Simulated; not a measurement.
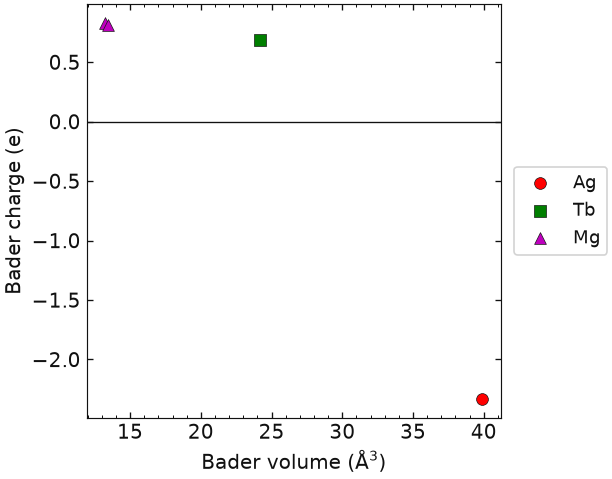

Bader charges of the atoms (positive: electrons lost), against the volumes of their basins.

The material is TbMg2Ag (defect cell), 4 atoms in the cell; a = 5.04 Å, b = 5.05 Å, c = 5.03 Å, α = 60.18°, β = 60.07°, γ = 60.14°.

Level of theory: DFT with PBE, PAW plane waves, no spin polarisation, 5×4×5 k mesh, 420 eV cutoff.

Q: What are the charges by element?

A: The Bader charges are Mg +0.82 e, Tb +0.69 e and Ag −2.33 e. Summed over the cell, Mg gives up most (1.6 e) and Ag takes most (2.3 e).

Q: Which atoms take the most room?

A: Ag has the largest basins, 39.9 Å³ on average, and Mg the smallest, 13.3 Å³.

The open f shell carries no moment in this run, so this isn't likely the ground state. This magnetic state lies 1249 meV an atom above the lowest one found. The atoms aren't at rest in this cell (largest force 0.9 eV/Å), so the relaxed material can differ. Spin-orbit coupling is left out, which matters for Tb.

Cost: the run behind this (4 atoms in its input) needed 62 s of wall time on one thread (processor not recorded). The program was a development build.
